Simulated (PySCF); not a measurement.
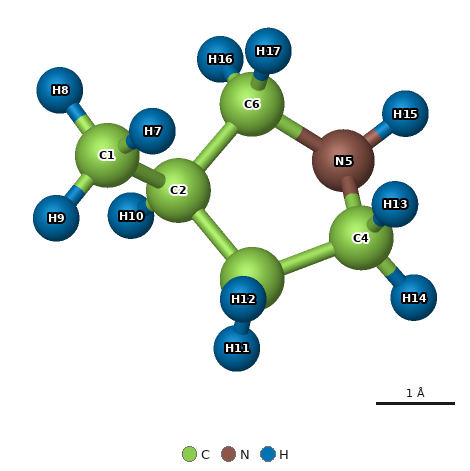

**Figure 1.** The starting structure (ball-and-stick view, seen at a tilt; atoms are numbered from 1 in the order of the input).

## Run report: C₅H₁₁N, geometry relaxation

C₅H₁₁N, computed with PBE0-D3(BJ)/def2-SVP geometry optimisation from a GFN2-xTB Hessian, gas phase (PySCF 2.14.0).

### Input
```
{"job": {"kind": "geom", "xc": "PBE0", "basis": "def2-SVP", "d3": "d3bj", "grid": 1, "maxiter": 40}, "charge": 0, "multiplicity": 1}
C      1.835023     0.404295     0.603688
C      0.721727     0.091732    -0.386733
C     -0.444707     1.102487    -0.329812
C     -1.688992     0.250311    -0.053644
N     -1.314897    -1.055676    -0.563135
C      0.047445    -1.261840    -0.111784
H      1.445241     0.442424     1.619182
H      2.607263    -0.361069     0.560389
H      2.290250     1.364770     0.372338
H      1.140149     0.078833    -1.395647
H     -0.545528     1.622877    -1.280419
H     -0.292960     1.845166     0.452049
H     -1.901602     0.236205     1.029573
H     -2.576698     0.614034    -0.574004
H     -1.943219    -1.788850    -0.252006
H      0.506108    -2.081995    -0.666551
H      0.108400    -1.491672     0.966607
```

The first line tells a small driver script what to run in PySCF; the rest is the geometry in Å.

Run as:
```bash
OMP_NUM_THREADS=1 python <driver script> task.json out
```

### What the program printed
```
step      E/eV     max force
  0     -6841.65015   0.6836
  1     -6841.68424   0.1565
  2     -6841.68585   0.0467
  3     -6841.68676   0.0533
  4     -6841.68758   0.0421
  5     -6841.68819   0.0245
```

### Trajectory as extended XYZ (Å, eV, eV/Å), 6 frames, from step=0 to step=5
```
17
Properties=species:S:1:pos:R:3:forces:R:3 step=0 energy=-6841.65015
C     1.8350    0.4043    0.6037   -0.3760  -0.1530  -0.5500
C     0.7217    0.0917   -0.3867   -0.0060  -0.0430   0.5570
C    -0.4447    1.1025   -0.3298   -0.1700  -0.4960   0.0040
C    -1.6890    0.2503   -0.0536    0.2580  -0.2240  -0.2120
N    -1.3149   -1.0557   -0.5631    0.1560   0.1180   0.0270
C     0.0474   -1.2618   -0.1118   -0.3580   0.2920  -0.3310
H     1.4452    0.4424    1.6192   -0.1300   0.0270   0.4470
H     2.6073   -0.3611    0.5604    0.3900  -0.2760   0.0580
H     2.2902    1.3648    0.3723    0.2560   0.3870  -0.0260
H     1.1401    0.0788   -1.3956    0.0770  -0.0230  -0.2930
H    -0.5455    1.6229   -1.2804   -0.0250   0.2340  -0.3010
H    -0.2930    1.8452    0.4520    0.0440   0.3220   0.2230
H    -1.9016    0.2362    1.0296   -0.0830   0.0670   0.2560
H    -2.5767    0.6140   -0.5740   -0.3190   0.1980  -0.0500
H    -1.9432   -1.7888   -0.2520   -0.0670  -0.0720  -0.0160
H     0.5061   -2.0820   -0.6666    0.2530  -0.2920  -0.0800
H     0.1084   -1.4917    0.9666    0.0980  -0.0670   0.2860
17
Properties=species:S:1:pos:R:3:forces:R:3 step=1 energy=-6841.68424
C     1.8583    0.4018    0.5826    0.0300   0.0230   0.1040
C     0.7162    0.0914   -0.3664    0.0260  -0.0230  -0.1030
C    -0.4587    1.0996   -0.3137    0.0160   0.1090  -0.0030
C    -1.7021    0.2387   -0.0665   -0.0650   0.0580   0.0320
N    -1.3065   -1.0515   -0.5908   -0.0950  -0.1170   0.0420
C     0.0345   -1.2577   -0.0942    0.1000  -0.0830   0.0240
H     1.4988    0.4609    1.6256    0.0290  -0.0020  -0.0590
H     2.6398   -0.3751    0.5446   -0.0220   0.0160  -0.0080
H     2.3365    1.3647    0.3400   -0.0200  -0.0300   0.0000
H     1.1084    0.0681   -1.3982   -0.0320  -0.0060   0.0650
H    -0.5447    1.6448   -1.2663    0.0050  -0.0260   0.0360
H    -0.3194    1.8528    0.4784   -0.0140  -0.0310  -0.0190
H    -1.9252    0.2148    1.0259    0.0130  -0.0100  -0.0520
H    -2.6028    0.6249   -0.5720    0.0320  -0.0280   0.0010
H    -1.9496   -1.7998   -0.3383    0.0700   0.0680  -0.0210
H     0.5368   -2.0994   -0.6038   -0.0560   0.0680   0.0280
H     0.0725   -1.4670    1.0033   -0.0160   0.0140  -0.0660
17
Properties=species:S:1:pos:R:3:forces:R:3 step=2 energy=-6841.68585
C     1.8657    0.4013    0.5766   -0.0030   0.0000   0.0180
C     0.7147    0.0908   -0.3646    0.0100  -0.0050  -0.0150
C    -0.4590    1.1013   -0.3033   -0.0010   0.0220  -0.0210
C    -1.7091    0.2401   -0.0792   -0.0030  -0.0040   0.0230
N    -1.3073   -1.0586   -0.5823    0.0320   0.0340   0.0000
C     0.0365   -1.2583   -0.0870   -0.0060  -0.0020   0.0080
H     1.5175    0.4532    1.6224    0.0100   0.0010  -0.0250
H     2.6494   -0.3720    0.5249   -0.0120   0.0090  -0.0040
H     2.3364    1.3667    0.3330   -0.0050  -0.0080   0.0000
H     1.0972    0.0665   -1.3983   -0.0090   0.0000   0.0190
H    -0.5342    1.6644   -1.2459    0.0040  -0.0150   0.0330
H    -0.3252    1.8375    0.5050   -0.0060  -0.0170  -0.0150
H    -1.9588    0.2257    1.0062    0.0050   0.0000  -0.0230
H    -2.5963    0.6190   -0.6114    0.0050   0.0010   0.0010
H    -1.9459   -1.8020   -0.3169   -0.0190  -0.0270  -0.0010
H     0.5354   -2.0982   -0.5977   -0.0020   0.0080   0.0080
H     0.0761   -1.4653    1.0086   -0.0010   0.0040  -0.0070
17
Properties=species:S:1:pos:R:3:forces:R:3 step=3 energy=-6841.68676
C     1.8789    0.4023    0.5622   -0.0380  -0.0100  -0.0170
C     0.7118    0.0896   -0.3598    0.0200   0.0080   0.0370
C    -0.4602    1.1017   -0.2850   -0.0140  -0.0020  -0.0220
C    -1.7168    0.2373   -0.0940    0.0240   0.0010   0.0020
N    -1.3023   -1.0619   -0.5871    0.0240   0.0100   0.0240
C     0.0345   -1.2561   -0.0694   -0.0270   0.0120  -0.0210
H     1.5489    0.4550    1.6135    0.0060   0.0020  -0.0180
H     2.6617   -0.3704    0.4969   -0.0030   0.0020  -0.0020
H     2.3443    1.3673    0.3089    0.0000   0.0040   0.0000
H     1.0763    0.0597   -1.3996   -0.0050  -0.0020   0.0120
H    -0.5223    1.6920   -1.2124    0.0020  -0.0210   0.0490
H    -0.3330    1.8142    0.5459   -0.0040  -0.0250  -0.0270
H    -1.9943    0.2221    0.9845    0.0050   0.0030  -0.0280
H    -2.5903    0.6152   -0.6495    0.0110   0.0020   0.0090
H    -1.9445   -1.8072   -0.3329    0.0070  -0.0010   0.0000
H     0.5411   -2.1026   -0.5619   -0.0090   0.0150   0.0130
H     0.0591   -1.4462    1.0299    0.0020   0.0010  -0.0110
17
Properties=species:S:1:pos:R:3:forces:R:3 step=4 energy=-6841.68758
C     1.8902    0.4036    0.5477   -0.0270  -0.0090  -0.0310
C     0.7091    0.0878   -0.3541    0.0040   0.0180   0.0370
C    -0.4608    1.1005   -0.2671   -0.0170  -0.0100   0.0050
C    -1.7231    0.2350   -0.1091    0.0200   0.0170  -0.0200
N    -1.2973   -1.0653   -0.5900   -0.0060  -0.0140   0.0230
C     0.0318   -1.2539   -0.0528   -0.0150   0.0100  -0.0170
H     1.5787    0.4571    1.6040   -0.0010   0.0030   0.0000
H     2.6734   -0.3671    0.4690    0.0020  -0.0030   0.0010
H     2.3490    1.3692    0.2850    0.0000   0.0070   0.0000
H     1.0560    0.0521   -1.3994    0.0010   0.0000   0.0010
H    -0.5097    1.7181   -1.1769   -0.0020  -0.0160   0.0350
H    -0.3400    1.7882    0.5856   -0.0030  -0.0240  -0.0310
H    -2.0291    0.2209    0.9612    0.0040   0.0040  -0.0210
H    -2.5818    0.6133   -0.6879    0.0240  -0.0060   0.0170
H    -1.9420   -1.8123   -0.3457    0.0200   0.0210   0.0010
H     0.5447   -2.1057   -0.5285   -0.0050   0.0050   0.0070
H     0.0439   -1.4295    1.0492    0.0010  -0.0010  -0.0080
17
Properties=species:S:1:pos:R:3:forces:R:3 step=5 energy=-6841.68819
C     1.8977    0.4045    0.5358   -0.0010  -0.0010  -0.0150
C     0.7067    0.0865   -0.3496   -0.0090   0.0100   0.0080
C    -0.4612    1.0985   -0.2529   -0.0090  -0.0030   0.0120
C    -1.7271    0.2338   -0.1222    0.0010   0.0150  -0.0140
N    -1.2938   -1.0688   -0.5901   -0.0180  -0.0100   0.0050
C     0.0299   -1.2523   -0.0410    0.0060   0.0000  -0.0040
H     1.6006    0.4577    1.5960   -0.0040   0.0010   0.0080
H     2.6818   -0.3640    0.4467    0.0040  -0.0040   0.0010
H     2.3504    1.3714    0.2674    0.0010   0.0050  -0.0010
H     1.0404    0.0471   -1.3990    0.0030   0.0010  -0.0060
H    -0.4996    1.7386   -1.1466   -0.0020  -0.0060   0.0110
H    -0.3455    1.7651    0.6164   -0.0020  -0.0110  -0.0130
H    -2.0577    0.2229    0.9403    0.0010   0.0030  -0.0120
H    -2.5722    0.6124   -0.7204    0.0200  -0.0090   0.0110
H    -1.9392   -1.8154   -0.3483    0.0070   0.0120   0.0040
H     0.5471   -2.1077   -0.5049    0.0000  -0.0040  -0.0010
H     0.0346   -1.4183    1.0624    0.0010  -0.0010   0.0030
```

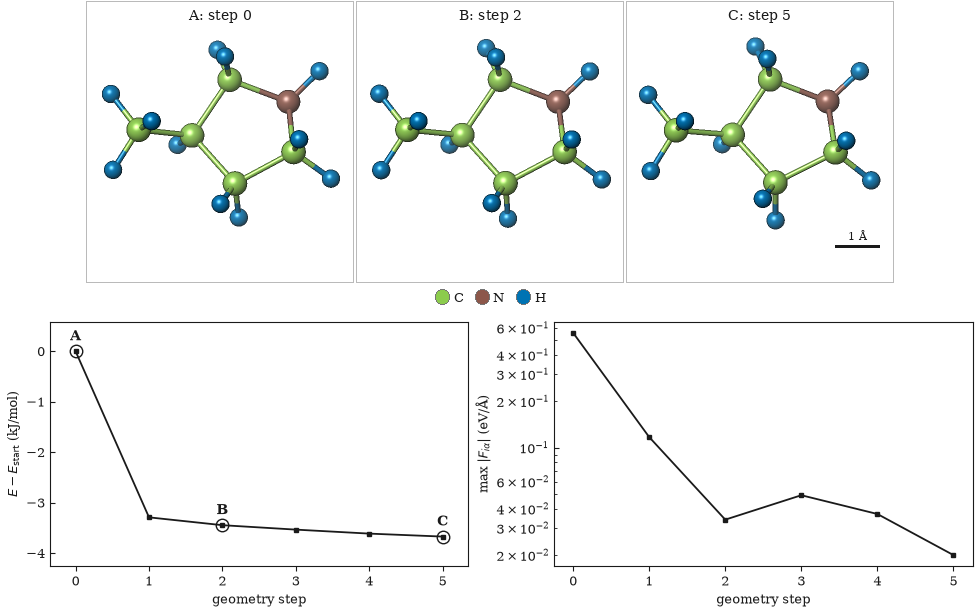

**Figure 2.** Frames of the relaxation (ball-and-stick view, seen at a tilt) above the curves, on which the letters mark them (steps are counted from 0).

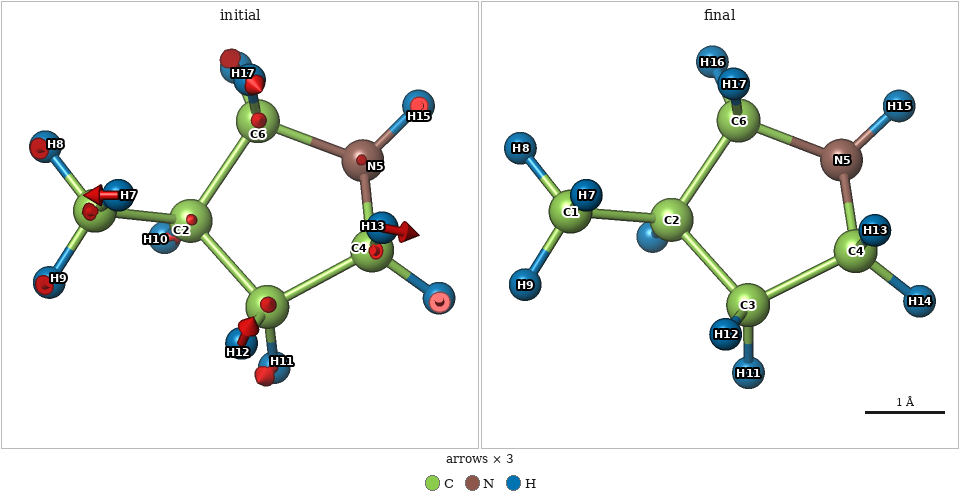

**Figure 3.** Before (left) and after (right) the relaxation, at one scale (ball-and-stick view, seen at a tilt). The red arrows give the displacements, magnified 3 times. The atom that moves furthest after the best rigid fit is H12 (0.19 Å). Largest moves by element: H 0.19 Å, C 0.09 Å, N 0.04 Å. Distances before and after: C1–H7 1.088 → 1.102 Å, C6–H17 1.104 → 1.116 Å, C4–H13 1.104 → 1.113 Å, C2–C6 1.537 → 1.532 Å. Over 5 geometry steps the energy falls by 3.67 kJ/mol. Largest force component: 0.56 eV/Å at the start, 0.02 eV/Å at the end. (Atoms are counted from 1 in the order of the input.)

### Results in brief

```csv
quantity,value
outcome,converged
total energy,−251.427406 hartree
hardware,"1 CPU thread, shared host"
wall time,36 s
peak memory,0.6 GiB
```

Hardware used: one thread of Intel Xeon Platinum 8488C. The machine was shared with other jobs.
